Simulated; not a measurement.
System: CBCl₂NO (BCl2(NCO)).

| atom | x (Å) | y (Å) | z (Å) |
| --- | --- | --- | --- |
| B | 0.4954 | 0.8690 | -0.0025 |
| Cl | 2.2525 | 0.8596 | 0.0370 |
| Cl | -0.3590 | 2.4040 | -0.0413 |
| N | -0.2187 | -0.3367 | -0.0028 |
| C | -0.7998 | -1.3881 | 0.0024 |
| O | -1.3705 | -2.4078 | 0.0072 |

Geometry: r2SCAN-D4/def2-SVP.

Level of theory: RKS PBE0-D4/def2-TZVP.

### Predict the electron density and electron localisation function between the atoms.

C–O (1.17 Å): ρ at the midpoint is about 3.7 e/Å³; the ELF peaks at about 0.85 between the atoms: a short, multiple covalent bond.
C–N (1.20 Å): the density is about 3.1 e/Å³ at the midpoint; the ELF peaks at about 0.85 between the atoms; a multiple bond.
B–N (1.40 Å): the density is about 1.9 e/Å³ at the midpoint; the ELF peaks at about 0.90 between the atoms, as expected for a polar covalent bond.
B–Cl (1.76 Å): ρ is about 1.4 e/Å³ halfway; the ELF peaks at about 0.90 between the atoms; a polar covalent bond.

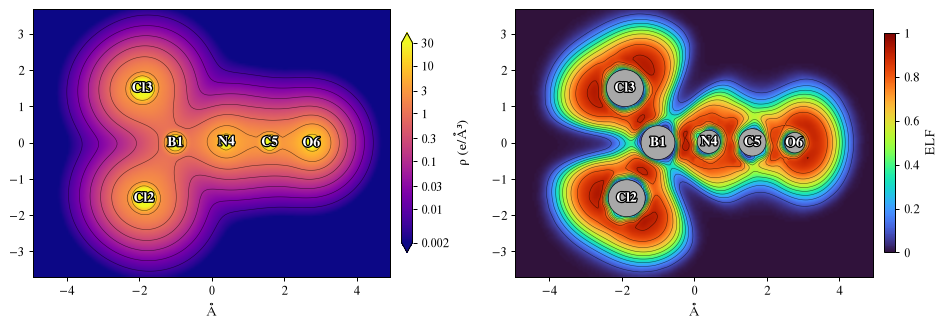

Computed electron density and electron localisation function on the molecular plane, in this order. Grey discs cover the atomic cores in the ELF map. 

The PBE0-D4/def2-TZVP single point behind this (6 atoms in its input) took 2 s of wall time on 4 threads of Arm Neoverse V2. The command was `dft run in.yaml --threads 4 --pin off --events-out ev --progress --plain --max-ram 3916MiB`. The host was shared with other jobs. The program was a development build.
